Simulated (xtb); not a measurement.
# GFN1-xTB run of C4H4NS+ (SMILES c1cc[s+]nc1)

Aim: the energy change on altering one bond length of C4H4NS+ at GFN1-xTB, from 2 runs. 

The results are computed with xtb 6.7.1.

3 further runs of the same task are left out: 3 set aside as unsound or not needed.

**1. Starting point**

C4H4NS+ has 10 atoms, charge +1, and is taken as a singlet. SMILES: `c1cc[s+]nc1`. Geometry: relaxed at GFN2-xTB.

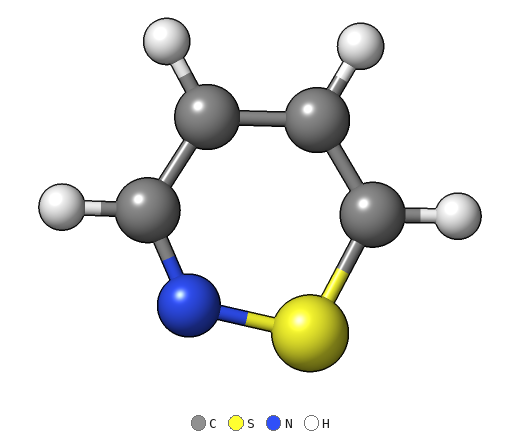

The structure, seen from a chosen angle (carbon grey, sulfur yellow, nitrogen blue, hydrogen white).

**2. Energy and gradient at GFN1-xTB**

Input file struc.xyz:

```xyz
10

C      0.85134000     0.08531000    -0.59198000
C      0.54988000    -0.80214000     0.43655000
C     -0.65475000    -0.75569000     1.11392000
S     -1.84257000     0.38936000     0.73262000
N     -1.23507000     1.23825000    -0.44321000
C     -0.05794000     1.07038000    -0.98946000
H      1.80412000     0.01751000    -1.09569000
H      1.27808000    -1.55233000     0.71687000
H     -0.87870000    -1.44943000     1.91082000
H      0.18562000     1.75879000    -1.79046000
```

Launch:

```console
xtb struc.xyz --gfn 1 -c 1 --uhf 0 --grad --json | tee struc.out
```

The log of the run:

```text
* xtb version 6.7.1
[...]
          :  # basis functions                  38          :
[...]
          :  # electrons                        30          :
[...]
          :  Hamiltonian                  GFN1-xTB          :
[...]
          :  net charge                          1          :
          :  unpaired electrons                  0          :
[...]
   *** convergence criteria satisfied after 12 iterations ***
[...]
         ::                     SUMMARY                     ::
         :::::::::::::::::::::::::::::::::::::::::::::::::::::
         :: total energy             -16.951123778188 Eh    ::
         :: gradient norm              0.030726764131 Eh/a0 ::
         :: HOMO-LUMO gap              2.392205173895 eV    ::
         ::.................................................::
         :: SCC energy               -17.177548088397 Eh    ::
         :: -> electrostatic           0.128424876640 Eh    ::
         :: repulsion energy           0.230808630293 Eh    ::
         :: dispersion energy         -0.004384320085 Eh    ::
         :: halogen bond corr.         0.000000000000 Eh    ::
         :: add. restraining           0.000000000000 Eh    ::
         :: total charge               1.000000000000 e     ::
         :::::::::::::::::::::::::::::::::::::::::::::::::::::
[...]
        15        2.0000           -0.6659590             -18.1217 (HOMO)
        16                         -0.5780471             -15.7295 (LUMO)
[...]
     #   Z sym  total        # sym  WBO       # sym  WBO       # sym  WBO
 ---------------------------------------------------------------------------
     1   6 C    3.958 --     2 C    1.432     6 C    1.354     7 H    0.962
                             4 S    0.132
     2   6 C    3.975 --     3 C    1.458     1 C    1.432     8 H    0.955
     3   6 C    3.937 --     2 C    1.458     4 S    1.314     9 H    0.953
     4  16 S    2.982 --     5 N    1.426     3 C    1.314     1 C    0.132
     5   7 N    3.149 --     6 C    1.479     4 S    1.426
     6   6 C    3.934 --     5 N    1.479     1 C    1.354    10 H    0.953
     7   1 H    0.988 --     1 C    0.962
     8   1 H    0.987 --     2 C    0.955
     9   1 H    0.984 --     3 C    0.953
    10   1 H    0.994 --     6 C    0.953
 ---------------------------------------------------------------------------
[...]
          | TOTAL ENERGY              -16.951123778188 Eh   |
          | GRADIENT NORM               0.030726764131 Eh/α |
          | HOMO-LUMO GAP               2.392205173895 eV   |
           -------------------------------------------------
[...]
```

Standard error:

```text
normal termination of xtb
```

It took 0.076 s on 1 thread of Intel Xeon Platinum 8175M at 2.50GHz (Skylake/Cascade Lake), shared host.

**3. The distorted shape, same level**

Input file xcontrol:

```
$chrg 1
$spin 0
$end
```

Input file mol.xyz:

```xyz
10

C      0.918515     0.293402    -0.831015
C      0.617055    -0.594048     0.197515
C     -0.587575    -0.547598     0.874885
S     -1.775395     0.597452     0.493585
N     -1.167895     1.446342    -0.682245
C      0.009235     1.278472    -1.228495
H      1.871295     0.225602    -1.334725
H      1.345255    -1.344238     0.477835
H     -0.878700    -1.449430     1.910820
H      0.252795     1.966882    -2.029495
```

Launch:

```console
xtb mol.xyz -I xcontrol --grad --gfn 1 > xtb.out
```

The log of the run:

```text
* xtb version 6.7.1
[...]
          :  # basis functions                  38          :
[...]
          :  # electrons                        30          :
[...]
          :  Hamiltonian                  GFN1-xTB          :
[...]
          :  net charge                          1          :
          :  unpaired electrons                  0          :
[...]
   *** convergence criteria satisfied after 12 iterations ***
[...]
         ::                     SUMMARY                     ::
         :::::::::::::::::::::::::::::::::::::::::::::::::::::
         :: total energy             -16.915887892786 Eh    ::
         :: gradient norm              0.123093130186 Eh/a0 ::
         :: HOMO-LUMO gap              2.390432598428 eV    ::
         ::.................................................::
         :: SCC energy               -17.125645434121 Eh    ::
         :: -> electrostatic           0.125737784649 Eh    ::
         :: repulsion energy           0.214196790105 Eh    ::
         :: dispersion energy         -0.004439248771 Eh    ::
         :: halogen bond corr.         0.000000000000 Eh    ::
         :: add. restraining           0.000000000000 Eh    ::
         :: total charge               1.000000000000 e     ::
         :::::::::::::::::::::::::::::::::::::::::::::::::::::
[...]
        15        2.0000           -0.6621177             -18.0171 (HOMO)
        16                         -0.5742710             -15.6267 (LUMO)
[...]
     #   Z sym  total        # sym  WBO       # sym  WBO       # sym  WBO
 ---------------------------------------------------------------------------
     1   6 C    3.960 --     2 C    1.431     6 C    1.353     7 H    0.961
                             4 S    0.130
     2   6 C    3.975 --     3 C    1.456     1 C    1.431     8 H    0.956
     3   6 C    3.910 --     2 C    1.456     4 S    1.323     9 H    0.918
     4  16 S    2.989 --     5 N    1.421     3 C    1.323     1 C    0.130
     5   7 N    3.155 --     6 C    1.481     4 S    1.421
     6   6 C    3.935 --     5 N    1.481     1 C    1.353    10 H    0.953
     7   1 H    0.988 --     1 C    0.961
     8   1 H    0.991 --     2 C    0.956
     9   1 H    0.976 --     3 C    0.918
    10   1 H    0.992 --     6 C    0.953
 ---------------------------------------------------------------------------
[...]
          | TOTAL ENERGY              -16.915887892786 Eh   |
          | GRADIENT NORM               0.123093130186 Eh/α |
          | HOMO-LUMO GAP               2.390432598428 eV   |
           -------------------------------------------------
[...]
```

Standard error:

```text
normal termination of xtb
```

Wall time 0.076 s (1 thread of Intel Xeon Platinum 8175M at 2.50GHz (Skylake/Cascade Lake), shared host).

**4. What came out**

Level: GFN1-xTB.

| quantity | value |
| --- | --- |
| first shape: total energy | -16.95112 Eh |
| first shape: HOMO energy | -18.12 eV |
| first shape: LUMO energy | -15.73 eV |
| first shape: HOMO–LUMO gap | 2.39 eV |
| first shape: dispersion energy | -11.51 kJ/mol |
| first shape: largest force on an atom | 1.059 eV/Å |
| distorted shape: total energy | -16.91589 Eh |
| distorted shape: HOMO energy | -18.02 eV |
| distorted shape: LUMO energy | -15.63 eV |
| distorted shape: HOMO–LUMO gap | 2.39 eV |
| distorted shape: dispersion energy | -11.66 kJ/mol |
| distorted shape: largest force on an atom | 4.550 eV/Å |
| energy change with the C3–H9 bond stretched from 1.080 to 1.404 Å | 0.959 eV |

What this shows: With the C3–H9 bond stretched from 1.080 to 1.404 Å the energy rises by 0.96 eV (22.1 kcal/mol). The first shape isn't relaxed at this level, so the change isn't measured from a minimum. The largest force (first shape) is 1.06 eV/Å: the shape isn't a stationary point for this species at this level. Mulliken charges (first shape) run from -0.09 on N5 to +0.24 on S4. Mulliken charges (distorted shape) run from -0.09 on N5 to +0.24 on S4.
